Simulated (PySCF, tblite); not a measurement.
# Si2H6: deprotonation

What do calculations give for the deprotonation of Si2H6 (`[SiH3][SiH3]`)?

Programs: tblite 0.8.0 and PySCF 2.14.0, with routines of our own; each step states its level. All values are computed. Atoms count from 0.

## 1. The system as given

8 atoms, charge 0, multiplicity 1; geometry from: start built from the parent or by distance geometry.

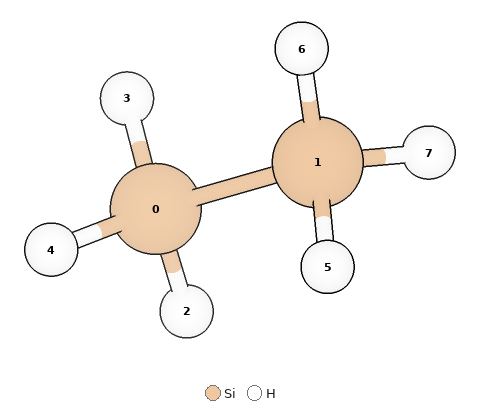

The starting geometry (silicon light orange, hydrogen white).

## 2. Relaxing the molecule with GFN2-xTB

What the job is given:

```
{"job": {"kind": "relax", "xc": "GFN2-xTB", "basis": "xTB"}, "charge": 0, "multiplicity": 1}
Si    -1.106000     0.105900    -0.001400
Si     1.105600    -0.059300    -0.018100
H     -1.650500    -0.750300    -1.071000
H     -1.411300     1.536900    -0.266400
H     -1.702800    -0.377800     1.279300
H      1.348500    -1.439900     0.501800
H      1.742700     0.929600     0.863500
H      1.692000     0.073600    -1.337000
```

Launch:

```bash
> OMP_NUM_THREADS=1 python redox_run.py task.json out
```

The driver reads the jobs from task.json and runs them one after another.

Standard output:

```text
step      E/eV     max force
  0    -176.68582    1.406
  1    -176.73649    0.559
  2    -176.75783    0.405
  3    -176.76913    0.438
  4    -176.80067    0.670
  5    -176.83498    0.720
  6    -176.85670    0.377
  7    -176.86139    0.125
  8    -176.86256    0.075
  9    -176.86288    0.071
 10    -176.86337    0.072
 11    -176.86379    0.056
 12    -176.86412    0.053
 13    -176.86428    0.034
 14    -176.86434    0.020
 15    -176.86437    0.019
 16    -176.86441    0.032
 17    -176.86448    0.038
 18    -176.86456    0.031
 19    -176.86464    0.021
 20    -176.86468    0.017
 21    -176.86470    0.022
 22    -176.86473    0.021
 23    -176.86475    0.011
 24    -176.86477    0.012
 25    -176.86478    0.010
 26    -176.86479    0.014
 27    -176.86480    0.012
 28    -176.86481    0.006
```

Hardware: 1 thread of Intel Xeon 6975P-C, shared host.

Step by step:

```
step  energy from step 0 (eV)  largest force (eV/Å)
   0                   0.0000                1.4064
   1                  -0.0507                0.5595
   2                  -0.0720                0.4049
   3                  -0.0833                0.4377
   4                  -0.1148                0.6696
   5                  -0.1492                0.7197
   6                  -0.1709                0.3765
   7                  -0.1756                0.1246
   8                  -0.1767                0.0753
   9                  -0.1771                0.0714
  10                  -0.1775                0.0724
  11                  -0.1780                0.0558
  12                  -0.1783                0.0525
  13                  -0.1785                0.0342
  14                  -0.1785                0.0202
  15                  -0.1786                0.0193
  16                  -0.1786                0.0315
  17                  -0.1787                0.0380
  18                  -0.1787                0.0307
  19                  -0.1788                0.0206
  20                  -0.1789                0.0169
  21                  -0.1789                0.0216
  22                  -0.1789                0.0205
  23                  -0.1789                0.0110
  24                  -0.1789                0.0119
  25                  -0.1790                0.0100
  26                  -0.1790                0.0141
  27                  -0.1790                0.0121
  28                  -0.1790                0.0058
```

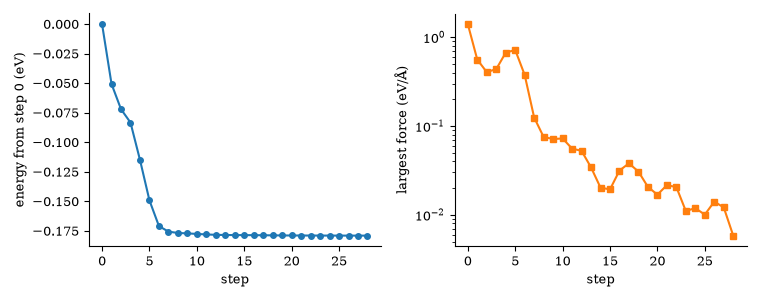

Energy and force, step by step.

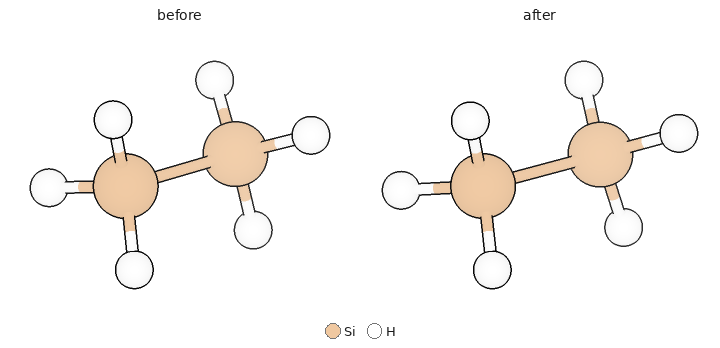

Before and after, at one scale.

Distances of close pairs at the start and the end, largest changes first:

| bond | before (Å) | after (Å) | change (Å) |
| --- | --- | --- | --- |
| Si0–Si1 | 2.218 | 2.305 | +0.087 |
| Si1–H5 | 1.495 | 1.466 | -0.029 |
| Si0–H4 | 1.493 | 1.466 | -0.028 |
| Si0–H3 | 1.487 | 1.466 | -0.021 |
| Si1–H7 | 1.449 | 1.466 | +0.016 |
| Si0–H2 | 1.474 | 1.466 | -0.008 |
| Si1–H6 | 1.470 | 1.466 | -0.004 |

The final coordinates are the input of the step that follows.

## 3. Vibrational analysis with GFN2-xTB

What the job is given:

```
{"job": {"kind": "ir", "xc": "GFN2-xTB", "basis": "xTB"}, "charge": 0, "multiplicity": 1}
Si    -1.144536     0.117815    -0.023585
Si     1.148619    -0.112420     0.011199
H     -1.772288    -0.686220    -1.076529
H     -1.568226     1.502080    -0.255229
H     -1.766400    -0.296402     1.237539
H      1.574149    -1.427245     0.500868
H      1.799692     0.877514     0.874389
H      1.747106     0.043703    -1.317782
```

Standard output:

```text
mode    cm-1     km/mol
  1      36.6      0.00
  2     390.7     61.69
  3     390.8     61.64
  4     479.4      0.00
  5     494.4      0.03
  6     494.7      0.03
  7     747.8   1228.84
  8     819.1     33.91
  9     819.6     72.86
 10     823.4    204.65
 11     823.9    244.68
 12     830.6      0.02
 13    2219.8      0.11
 14    2221.0      1.26
 15    2226.6      0.19
 16    2237.9    822.29
 17    2239.1    818.09
 18    2243.2    176.30
ZPE 122.847  H(298)-E 139.726  G(298)-E 56.156 kJ/mol  S 280.30 J/(mol K)
```

Which atoms move in the most intense modes:

```
cm⁻¹  km/mol                               atoms
 391    61.7  H5 25 %, H4 23 %, H3 22 %, H7 19 %
 748  1228.8  H2 15 %, H4 15 %, H6 15 %, H5 15 %
 820    72.9  H6 26 %, H3 22 %, H4 22 %, H5 17 %
 823   204.7  H7 29 %, H2 25 %, H5 15 %, H3 10 %
 824   244.7  H3 24 %, H5 22 %, H6 22 %, H4 18 %
2238   822.3           H3 38 %, H5 32 %, H6 14 %
2239   818.1  H2 27 %, H7 23 %, H6 22 %, H4 19 %
2243   176.3  H4 25 %, H7 25 %, H6 15 %, H2 13 %
```

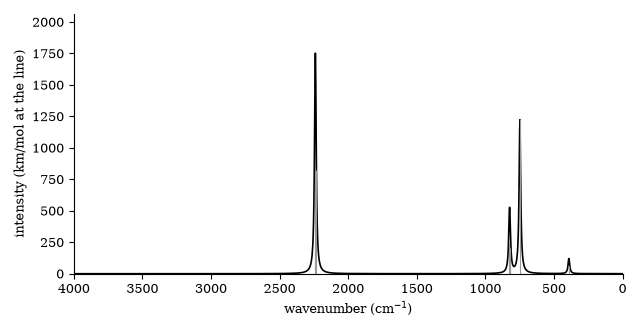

The infrared spectrum from these modes, unscaled. Lines are broadened to a width of 14 cm⁻¹ (Lorentzian).

## 4. Geometry optimisation at PBE0-D3(BJ)/ma-def2-SVP

Settings changed since step 3:

```diff
@@ -1,2 +1,2 @@
-{"job": {"kind": "ir", "xc": "GFN2-xTB", "basis": "xTB"}, "charge": 0, "multiplicity": 1}
+{"job": {"xc": "PBE0", "basis": "ma-def2-SVP", "d3": "d3bj", "grid": 1, "kind": "geom"}, "charge": 0, "multiplicity": 1}
 Si    -1.144536     0.117815    -0.023585
```

Standard output:

```text
step   0  E = -582.13649830  max force = 0.011717
step   1  E = -582.13977908  max force = 0.000530
step   2  E = -582.13981772  max force = 0.000171
step   3  E = -582.13985670  max force = 0.000300
step   4  E = -582.13988708  max force = 0.000347
step   5  E = -582.13989289  max force = 0.000127
optimisation converged
```

It took 5 s on 1 thread of Intel Xeon 6975P-C, shared host.

Along the way:

```
step  energy from step 0 (eV)  largest force component (eV/Å)
   0                   0.0000                          0.6025
   1                  -0.0893                          0.0273
   2                  -0.0903                          0.0088
   3                  -0.0914                          0.0154
   4                  -0.0922                          0.0178
   5                  -0.0924                          0.0065
```

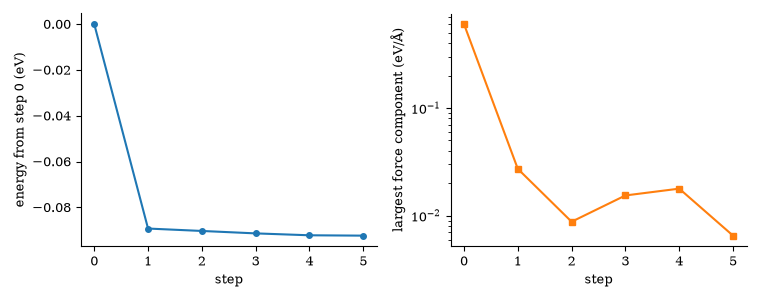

Energy and largest force along the relaxation.

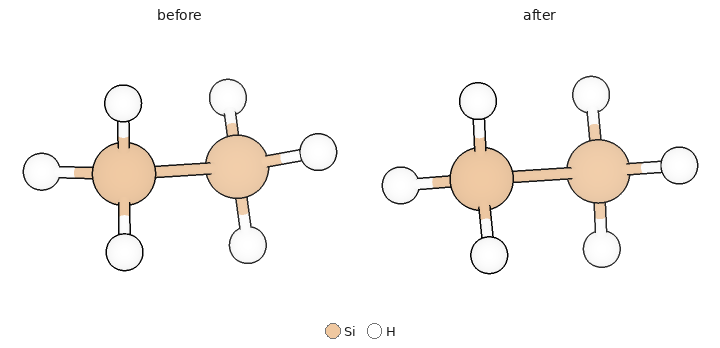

Before and after, at one scale.

Close pairs (by a distance rule), those that changed most:

| bond | before (Å) | after (Å) | change (Å) |
| --- | --- | --- | --- |
| Si0–Si1 | 2.305 | 2.345 | +0.040 |
| Si0–H4 | 1.466 | 1.495 | +0.029 |
| Si1–H7 | 1.466 | 1.495 | +0.029 |
| Si1–H6 | 1.466 | 1.495 | +0.029 |
| Si0–H2 | 1.466 | 1.495 | +0.029 |
| Si0–H3 | 1.466 | 1.495 | +0.029 |
| Si1–H5 | 1.466 | 1.495 | +0.029 |

The next job starts from the end point, and lists it.

| at the end point | value |
| --- | --- |
| point group (found at 0.08 Å tolerance) | D3d |
| rotational constants (GHz, main isotopes) | 42.475, 5.046, 5.046 |
| dipole moment (D) | 0.00 |

## 5. Harmonic vibrations (Si₂H₆): PBE0-D3(BJ)/ma-def2-SVP

What the job is given:

```
{"job": {"xc": "PBE0", "basis": "ma-def2-SVP", "d3": "d3bj", "grid": 2, "kind": "hessian"}, "charge": 0, "multiplicity": 1}
Si    -1.165499     0.105121    -0.037385
Si     1.170014    -0.101011     0.024919
H     -1.743184    -0.846052    -1.035614
H     -1.550350     1.497167    -0.423135
H     -1.747097    -0.198215     1.305980
H      1.556534    -1.495014     0.401840
H      1.745113     0.844233     1.030254
H      1.752712     0.212340    -1.315670
```

Standard output:

```text
coarse grid: 6968 points
cycle   1  E = -582.0659316122  dE = -3.297e-01  |g| = 9.241e-02  |ddm| = 2.297e+00
cycle   2  E = -582.0681555433  dE = -2.224e-03  |g| = 3.263e-02  |ddm| = 1.607e-01
cycle   3  E = -582.0685121757  dE = -3.566e-04  |g| = 1.301e-02  |ddm| = 6.538e-02
cycle   4  E = -582.0685806891  dE = -6.851e-05  |g| = 5.844e-04  |ddm| = 1.860e-02
cycle   5  E = -582.0685808857  dE = -1.966e-07  |g| = 9.752e-05  |ddm| = 1.746e-03
final grid: 56088 points
cycle   6  E = -582.1398769329  dE = -2.581e-06  |g| = 2.744e-04  |ddm| = 1.013e-02
cycle   7  E = -582.1398769594  dE = -2.647e-08  |g| = 1.293e-04  |ddm| = 9.562e-04
cycle   8  E = -582.1398769662  dE = -6.786e-09  |g| = 3.811e-05  |ddm| = 2.256e-04
cycle   9  E = -582.1398769667  dE = -5.926e-10  |g| = 3.727e-06  |ddm| = 7.216e-05
cycle  10  E = -582.1398769668  dE = -1.933e-12  |g| = 5.164e-07  |ddm| = 8.271e-06
converged SCF energy = -582.1398769668

mode    cm-1
  1     124.1
  2     365.8
  3     365.8
  4     434.9
  5     624.5
  6     624.5
  7     832.3
  8     901.7
  9     928.2
 10     928.3
 11     941.6
 12     941.6
 13    2218.4
 14    2225.9
 15    2228.7
 16    2228.9
 17    2238.0
 18    2238.3
ZPE 127.949  H(298)-E 143.805  G(298)-E 62.016 kJ/mol  S 274.32 J/(mol K)
```

It took 28 s on 1 thread of Intel Xeon 6975P-C, shared host; peak memory 1.1 GiB.

Zero-point energy 127.95 kJ/mol (xTB gave 122.85).

## 6. Single point (Si₂H₆): M06-2X/ma-def2-TZVP

Geometry: PBE0-D3(BJ)/ma-def2-SVP.

Settings changed since step 5:

```diff
@@ -1,2 +1,2 @@
-{"job": {"xc": "PBE0", "basis": "ma-def2-SVP", "d3": "d3bj", "grid": 2, "kind": "hessian"}, "charge": 0, "multiplicity": 1}
+{"job": {"kind": "sp", "xc": "M06-2X", "basis": "ma-def2-TZVP", "grid": 3}, "charge": 0, "multiplicity": 1}
 Si    -1.165499     0.105121    -0.037385
```

Standard output:

```text
coarse grid: 27656 points
cycle   1  E = -582.5232035132  dE = -3.302e-01  |g| = 1.488e-01  |ddm| = 1.802e+00
cycle   2  E = -582.5303809684  dE = -7.177e-03  |g| = 6.092e-02  |ddm| = 1.666e-01
cycle   3  E = -582.5312221716  dE = -8.412e-04  |g| = 1.747e-02  |ddm| = 7.166e-02
cycle   4  E = -582.5313258683  dE = -1.037e-04  |g| = 1.986e-03  |ddm| = 1.763e-02
cycle   5  E = -582.5313273970  dE = -1.529e-06  |g| = 6.797e-04  |ddm| = 2.014e-03
final grid: 97208 points
cycle   6  E = -582.5307613429  dE = -6.084e-06  |g| = 1.554e-03  |ddm| = 5.624e-03
cycle   7  E = -582.5307616322  dE = -2.892e-07  |g| = 7.430e-04  |ddm| = 1.425e-03
cycle   8  E = -582.5307617171  dE = -8.495e-08  |g| = 6.731e-05  |ddm| = 5.428e-04
cycle   9  E = -582.5307617197  dE = -2.617e-09  |g| = 2.323e-05  |ddm| = 1.112e-04
converged SCF energy = -582.5307617197
```

Run time: 2.9 s. Hardware: 1 thread of Intel Xeon 6975P-C, shared host.

## 7. Deprotonation: M06-2X/ma-def2-TZVP

This step combines the energies above: geometries from PBE0-D3(BJ)/ma-def2-SVP, zero-point and thermal terms from PBE0-D3(BJ)/ma-def2-SVP.

Settings changed since step 6:

```diff
@@ -1,2 +1,2 @@
-{"job": {"kind": "sp", "xc": "M06-2X", "basis": "ma-def2-TZVP", "grid": 3}, "charge": 0, "multiplicity": 1}
+{"job": {"kind": "ac", "geom": {"xc": "PBE0", "basis": "ma-def2-SVP", "d3": "d3bj", "grid": 1}, "hess": 1, "level": {"xc": "M06-2X", "basis": "ma-def2-TZVP", "grid": 3}}, "charge": 0, "multiplicity": 1}
 Si    -1.165499     0.105121    -0.037385
```

Output (the driver's rows laid out field by field):

```text
deprotonation site by site, M06-2X/ma-def2-TZVP // PBE0-D3(BJ)/ma-def2-SVP

row 1
  formula                 H5Si2
  charge                  -1
  multiplicity            1
  smiles                  [SiH2-][SiH3]
  kept                    yes
  pieces                  1
  point_group             Cs
  atom                    0
  element                 Si
  electronic              1525.22
  enthalpy                1501.82
  free_energy             1466.37
  share_gas               1.0
```

Wall time 63 s (1 thread of Intel Xeon 6975P-C, shared host).

Some single points behind these values are not shown above.

Energy needed to remove a proton (kJ/mol, gas phase, 298 K for the thermal columns):

| site | product | electronic | enthalpy | free energy |
| --- | --- | --- | --- | --- |
| Si0 | [SiH2-][SiH3] | 1525.2 | 1501.8 | 1466.4 |

## 8. Single point (Si2H6): wavefunction

Geometry: PBE0-D3(BJ)/ma-def2-SVP.

What the job is given:

```
{"job": {"kind": "sp", "xc": "CCSD(T)", "basis": "ma-def2-TZVP", "grid": 2}, "charge": 0, "multiplicity": 1}
Si    -1.165499     0.105121    -0.037385
Si     1.170014    -0.101011     0.024919
H     -1.743184    -0.846052    -1.035614
H     -1.550350     1.497167    -0.423135
H     -1.747097    -0.198215     1.305980
H      1.556534    -1.495014     0.401840
H      1.745113     0.844233     1.030254
H      1.752712     0.212340    -1.315670
```

With the program's defaults for keys left out, this is: wavefunction single point, frozen core, gas phase.

Standard output:

```text
final grid: 56088 points
cycle   1  E = -581.3289983110  dE = -4.636e-01  |g| = 2.440e-01  |ddm| = 1.803e+00
cycle   2  E = -581.3605479783  dE = -3.155e-02  |g| = 7.438e-02  |ddm| = 2.702e-01
cycle   3  E = -581.3638649045  dE = -3.317e-03  |g| = 2.479e-02  |ddm| = 1.073e-01
cycle   4  E = -581.3641963364  dE = -3.314e-04  |g| = 3.714e-03  |ddm| = 3.023e-02
cycle   5  E = -581.3642093739  dE = -1.304e-05  |g| = 9.235e-04  |ddm| = 7.029e-03
cycle   6  E = -581.3642102051  dE = -8.313e-07  |g| = 1.121e-04  |ddm| = 2.500e-03
cycle   7  E = -581.3642102180  dE = -1.284e-08  |g| = 2.337e-05  |ddm| = 3.517e-04
cycle   8  E = -581.3642102185  dE = -5.425e-10  |g| = 5.080e-06  |ddm| = 6.965e-05
converged SCF energy = -581.3642102185
E(HF, exact integrals) = -581.3642318328
E(MP2) = -581.6095360915
E(CCSD) = -581.6627819310
E(CCSD(T)) = -581.6714863902
T1 diagnostic = 0.0135
```

It took 14 s on 1 thread of Intel Xeon 6975P-C, shared host; peak memory 1.1 GiB.

## 9. Deprotonation: CCSD(T)/ma-def2-TZVP

This step combines the energies above: geometries from PBE0-D3(BJ)/ma-def2-SVP, zero-point and thermal terms from PBE0-D3(BJ)/ma-def2-SVP.

Settings changed since step 8:

```diff
@@ -1,2 +1,2 @@
-{"job": {"kind": "sp", "xc": "CCSD(T)", "basis": "ma-def2-TZVP", "grid": 2}, "charge": 0, "multiplicity": 1}
+{"job": {"kind": "ac", "geom": {"xc": "PBE0", "basis": "ma-def2-SVP", "d3": "d3bj", "grid": 1}, "hess": 1, "level": {"xc": "CCSD(T)", "basis": "ma-def2-TZVP"}}, "charge": 0, "multiplicity": 1}
 Si    -1.165499     0.105121    -0.037385
```

Output (the driver's rows laid out field by field):

```text
deprotonation site by site, CCSD(T)/ma-def2-TZVP // PBE0-D3(BJ)/ma-def2-SVP

row 1
  formula                 H5Si2
  charge                  -1
  multiplicity            1
  smiles                  [SiH2-][SiH3]
  kept                    yes
  pieces                  1
  point_group             Cs
  atom                    0
  element                 Si
  electronic              1532.7
  enthalpy                1509.29
  free_energy             1473.85
  share_gas               1.0
```

Wall time 27 s (1 thread of Intel Xeon 6975P-C, shared host); peak memory 1 GiB.

Some single points behind these values are not shown above.

Energy needed to remove a proton (kJ/mol, gas phase, 298 K for the thermal columns):

```
site        product  electronic  enthalpy  free energy
 Si0  [SiH2-][SiH3]      1532.7    1509.3       1473.8
```

## 10. Single point (Si2H6): wavefunction

Geometry: PBE0-D3(BJ)/ma-def2-SVP.

What the job is given:

```
{"job": {"kind": "sp", "xc": "MP2", "basis": "ma-def2-TZVP", "grid": 2}, "charge": 0, "multiplicity": 1}
Si    -1.165499     0.105121    -0.037385
Si     1.170014    -0.101011     0.024919
H     -1.743184    -0.846052    -1.035614
H     -1.550350     1.497167    -0.423135
H     -1.747097    -0.198215     1.305980
H      1.556534    -1.495014     0.401840
H      1.745113     0.844233     1.030254
H      1.752712     0.212340    -1.315670
```

With the program's defaults for keys left out, this is: wavefunction single point, frozen core, gas phase.

Standard output:

```text
final grid: 56088 points
cycle   1  E = -581.3289983110  dE = -4.636e-01  |g| = 2.440e-01  |ddm| = 1.803e+00
cycle   2  E = -581.3605479783  dE = -3.155e-02  |g| = 7.438e-02  |ddm| = 2.702e-01
cycle   3  E = -581.3638649045  dE = -3.317e-03  |g| = 2.479e-02  |ddm| = 1.073e-01
cycle   4  E = -581.3641963364  dE = -3.314e-04  |g| = 3.714e-03  |ddm| = 3.023e-02
cycle   5  E = -581.3642093739  dE = -1.304e-05  |g| = 9.235e-04  |ddm| = 7.029e-03
cycle   6  E = -581.3642102051  dE = -8.313e-07  |g| = 1.121e-04  |ddm| = 2.500e-03
cycle   7  E = -581.3642102180  dE = -1.284e-08  |g| = 2.337e-05  |ddm| = 3.517e-04
cycle   8  E = -581.3642102185  dE = -5.425e-10  |g| = 5.080e-06  |ddm| = 6.965e-05
converged SCF energy = -581.3642102185
E(HF, exact integrals) = -581.3642318328
E(MP2) = -581.6095360849
```

It took 1.8 s on 1 thread of Intel Xeon 6975P-C, shared host.

## 11. Deprotonation: MP2/ma-def2-TZVP

This step combines the energies above: geometries from PBE0-D3(BJ)/ma-def2-SVP, zero-point and thermal terms from PBE0-D3(BJ)/ma-def2-SVP.

Settings changed since step 10:

```diff
@@ -1,2 +1,2 @@
-{"job": {"kind": "sp", "xc": "MP2", "basis": "ma-def2-TZVP", "grid": 2}, "charge": 0, "multiplicity": 1}
+{"job": {"kind": "ac", "geom": {"xc": "PBE0", "basis": "ma-def2-SVP", "d3": "d3bj", "grid": 1}, "hess": 1, "level": {"xc": "MP2", "basis": "ma-def2-TZVP"}}, "charge": 0, "multiplicity": 1}
 Si    -1.165499     0.105121    -0.037385
```

Output (the driver's rows laid out field by field):

```text
deprotonation site by site, MP2/ma-def2-TZVP // PBE0-D3(BJ)/ma-def2-SVP

row 1
  formula                 H5Si2
  charge                  -1
  multiplicity            1
  smiles                  [SiH2-][SiH3]
  kept                    yes
  pieces                  1
  point_group             Cs
  atom                    0
  element                 Si
  electronic              1531.15
  enthalpy                1507.75
  free_energy             1472.3
  share_gas               1.0
```

Wall time 3.5 s (1 thread of Intel Xeon 6975P-C, shared host).

Some single points behind these values are not shown above.

Energy needed to remove a proton (kJ/mol, gas phase, 298 K for the thermal columns):

| site | product | electronic | enthalpy | free energy |
| --- | --- | --- | --- | --- |
| Si0 | [SiH2-][SiH3] | 1531.2 | 1507.8 | 1472.3 |

## 12. Single point (Si2H6): HF/ma-def2-TZVP

Geometry: PBE0-D3(BJ)/ma-def2-SVP.

What the job is given:

```
{"job": {"kind": "sp", "xc": "HF", "basis": "ma-def2-TZVP", "grid": 2}, "charge": 0, "multiplicity": 1}
Si    -1.165499     0.105121    -0.037385
Si     1.170014    -0.101011     0.024919
H     -1.743184    -0.846052    -1.035614
H     -1.550350     1.497167    -0.423135
H     -1.747097    -0.198215     1.305980
H      1.556534    -1.495014     0.401840
H      1.745113     0.844233     1.030254
H      1.752712     0.212340    -1.315670
```

Standard output:

```text
final grid: 56088 points
cycle   1  E = -581.3289983110  dE = -4.636e-01  |g| = 2.440e-01  |ddm| = 1.803e+00
cycle   2  E = -581.3605479783  dE = -3.155e-02  |g| = 7.438e-02  |ddm| = 2.702e-01
cycle   3  E = -581.3638649045  dE = -3.317e-03  |g| = 2.479e-02  |ddm| = 1.073e-01
cycle   4  E = -581.3641963364  dE = -3.314e-04  |g| = 3.714e-03  |ddm| = 3.023e-02
cycle   5  E = -581.3642093739  dE = -1.304e-05  |g| = 9.235e-04  |ddm| = 7.029e-03
cycle   6  E = -581.3642102051  dE = -8.313e-07  |g| = 1.121e-04  |ddm| = 2.500e-03
cycle   7  E = -581.3642102180  dE = -1.284e-08  |g| = 2.337e-05  |ddm| = 3.517e-04
cycle   8  E = -581.3642102185  dE = -5.425e-10  |g| = 5.080e-06  |ddm| = 6.965e-05
converged SCF energy = -581.3642102185
```

It took 0.41 s on 1 thread of Intel Xeon 6975P-C, shared host.

## 13. Deprotonation: HF/ma-def2-TZVP

This step combines the energies above: geometries from PBE0-D3(BJ)/ma-def2-SVP, zero-point and thermal terms from PBE0-D3(BJ)/ma-def2-SVP.

Settings changed since step 12:

```diff
@@ -1,2 +1,2 @@
-{"job": {"kind": "sp", "xc": "HF", "basis": "ma-def2-TZVP", "grid": 2}, "charge": 0, "multiplicity": 1}
+{"job": {"kind": "ac", "geom": {"xc": "PBE0", "basis": "ma-def2-SVP", "d3": "d3bj", "grid": 1}, "hess": 1, "level": {"xc": "HF", "basis": "ma-def2-TZVP"}}, "charge": 0, "multiplicity": 1}
 Si    -1.165499     0.105121    -0.037385
```

Output (the driver's rows laid out field by field):

```text
deprotonation site by site, HF/ma-def2-TZVP // PBE0-D3(BJ)/ma-def2-SVP

row 1
  formula                 H5Si2
  charge                  -1
  multiplicity            1
  smiles                  [SiH2-][SiH3]
  kept                    yes
  pieces                  1
  point_group             Cs
  atom                    0
  element                 Si
  electronic              1568.36
  enthalpy                1544.95
  free_energy             1509.51
  share_gas               1.0
```

It took 0.87 s on 1 thread of Intel Xeon 6975P-C, shared host.

Some single points behind these values are not shown above.

Energy needed to remove a proton (kJ/mol, gas phase, 298 K for the thermal columns):

```
site        product  electronic  enthalpy  free energy
 Si0  [SiH2-][SiH3]      1568.4    1545.0       1509.5
```

## 14. What came out

| quantity | value |
| --- | --- |
| strongest single infrared mode (GFN2-xTB) | 748 cm⁻¹, 1229 km/mol |
| zero-point energy (GFN2-xTB) | 29.4 kcal/mol |
| point group | D3d |
| rotational constants (main isotopes) | 42.48, 5.05, 5.05 GHz |
| ΔH of deprotonation, Si0 (M06-2X/ma-def2-TZVP) | 1501.8 kJ/mol |
| ΔH of deprotonation, Si0 (CCSD(T)/ma-def2-TZVP) | 1509.3 kJ/mol |
| ΔH of deprotonation, Si0 (MP2/ma-def2-TZVP) | 1507.8 kJ/mol |
| ΔH of deprotonation, Si0 (HF/ma-def2-TZVP) | 1545.0 kJ/mol |

In words: No mode is imaginary among the 18: a minimum at this level. The strongest single mode, at 748 cm⁻¹, has its largest shares on H2, H4, H6 and H5 (the list is cut at 4 atoms). Unscaled tight-binding wavenumbers are off by several per cent, some by more. Its intensities can rank the bands wrongly. Relaxing lowered the energy by 0.092 eV in 5 steps; the close pair that moved most is Si0–Si1, from 2.305 to 2.345 Å (PBE0/ma-def2-SVP). The ΔH of deprotonation at Si0 is 1501.8 kJ/mol at M06-2X/ma-def2-TZVP; zero-point and thermal terms move it by -23.4 kJ/mol from the electronic value.
